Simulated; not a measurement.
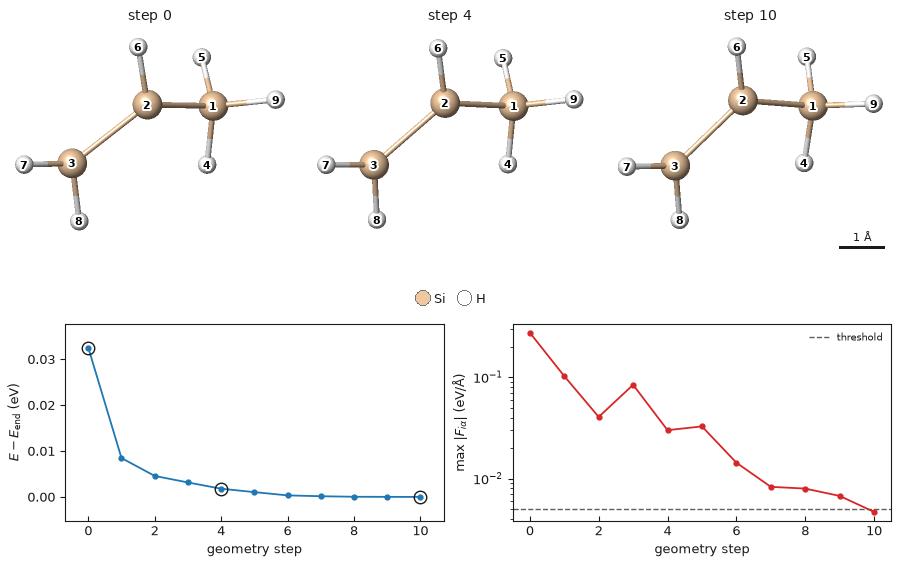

Frames of a relaxation of Si3H6, marked on the history of the run. A ball-and-stick model, seen from a free direction.

The calculation used RKS PBE0-D4/def2-TZVP.

The input:
```yaml
crystal:
  periodic: [false, false, false]
  atoms:
    - {symbol: Si, position_ang: [-1.052724, 1.351131, -1.505618]}
    - {symbol: Si, position_ang: [0.697132, 0.821478, -0.057905]}
    - {symbol: Si, position_ang: [0.649788, -1.153349, 0.849818]}
    - {symbol: H, position_ang: [-1.616657, 0.055312, -2.021935]}
    - {symbol: H, position_ang: [-2.143209, 2.138191, -0.826961]}
    - {symbol: H, position_ang: [1.288404, 1.935978, 0.762152]}
    - {symbol: H, position_ang: [1.663644, -1.601172, 1.863411]}
    - {symbol: H, position_ang: [0.066996, -2.296557, 0.070475]}
    - {symbol: H, position_ang: [-0.546247, 2.161571, -2.669527]}
basis:
  gaussian: {orbitals: def2-TZVP}
hamiltonian: {xc: pbe0, dispersion: d4}
relax: {f_tol: 0.005, max_steps: 200}
```

Command:
```bash
dft run in.yaml --threads 2 --pin off --events-out ev --progress --plain --max-ram 4352MiB
```

**Describe the path.**

The atom that moves furthest after the best rigid fit is Si2 (0.19 Å). Largest moves by element: Si 0.19 Å, H 0.12 Å. Some distances before and after: Si2–Si3 2.174 → 2.137 Å, Si2–H6 1.505 → 1.483 Å, Si1–Si2 2.332 → 2.313 Å, Si1–H5 1.506 → 1.487 Å. Among the angles between lasting bonds that change: Si1–Si2–H6 117.7° → 120.7°, Si1–Si2–Si3 116.7° → 118.9°, Si3–Si2–H6 117.0° → 119.1°. After 10 geometry steps the energy has fallen by 0.033 eV. The largest force component goes from 0.27 to 0.0047 eV/Å. Cost: 27 s on 2 threads of Intel Xeon Platinum 8488C, on a shared host. From step 0 to 4: Si2 moves most (0.10 Å), energy −0.031 eV. From step 4 to 10: H9 moves most (0.10 Å), energy −0.002 eV.

| step | E − E(0), eV | largest force component, eV/Å |
| --- | --- | --- |
| 0 | 0.0000 | 0.2749 |
| 1 | -0.0241 | 0.1025 |
| 2 | -0.0279 | 0.0406 |
| 3 | -0.0294 | 0.0841 |
| 4 | -0.0307 | 0.0300 |
| 5 | -0.0315 | 0.0327 |
| 6 | -0.0322 | 0.0143 |
| 7 | -0.0324 | 0.0083 |
| 8 | -0.0325 | 0.0080 |
| 9 | -0.0325 | 0.0067 |
| 10 | -0.0325 | 0.0047 |
